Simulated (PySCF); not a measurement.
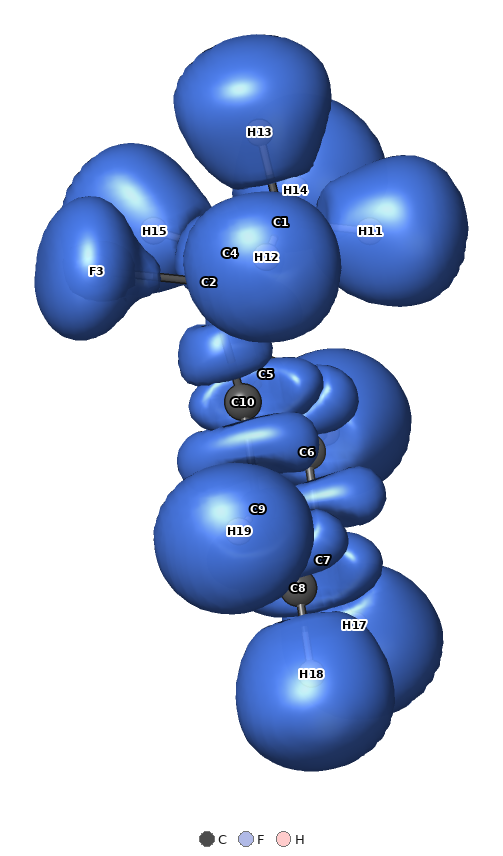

The picture shows: C₉H₉F. Isosurface of the electron localisation function at 0.75 (blue), seen at an oblique angle. Core shells and regions of very low density are left out.

Geometry: GFN2-xTB.

These are results of PySCF 2.14.0, PBE0/pcSseg-1, SCF density, gas phase, non-relativistic, not measurements.

Input

```
{"job": {"kind": "nmr", "xc": "PBE0", "basis": "pcSseg-1"}, "charge": 0, "multiplicity": 1}
C      2.290766    -0.514113     0.950452
C      1.422351     0.463532     0.183160
F      1.914947     1.743808     0.381776
C      1.169474     0.146413    -1.323042
C     -0.286105     0.003208    -0.956233
C     -1.532146    -0.297136    -1.444994
C     -2.573771    -0.229506    -0.518760
C     -2.362484     0.117985     0.806690
C     -1.091188     0.413933     1.299898
C     -0.074993     0.340506     0.380951
H      1.908262    -1.522979     0.823467
H      2.282931    -0.258842     2.007909
H      3.313999    -0.463311     0.584227
H      1.662664    -0.749953    -1.694645
H      1.388854     0.986453    -1.979709
H     -1.715956    -0.565135    -2.474415
H     -3.579617    -0.451571    -0.844998
H     -3.208781     0.161258     1.477085
H     -0.939010     0.684700     2.333719
```

Run with:

```sh
OMP_NUM_THREADS=1 python probes_run.py task.json out
```

Q: Identify the bonds, lone pairs and shells in this picture.

A: The ELF exceeds this value in ten regions between bonded C–C atoms (shared pairs), nine regions around hydrogen nuclei and one region on F in which the atom's valence shell and bonds are merged.

Values along some short contacts:
C–C (1.37 Å): the ELF peaks at about 0.95 between the atoms (localised, covalent bonding). C–F (1.39 Å): the ELF peaks at about 0.85 between the atoms; a polar covalent bond.

Cost: the PBE0/pcSseg-1 NMR shielding run behind this (19 atoms in its input) needed 3.7 min of wall time on one thread of AMD EPYC, with a peak memory of 0.9 GiB. The host was shared, so the time is rough.
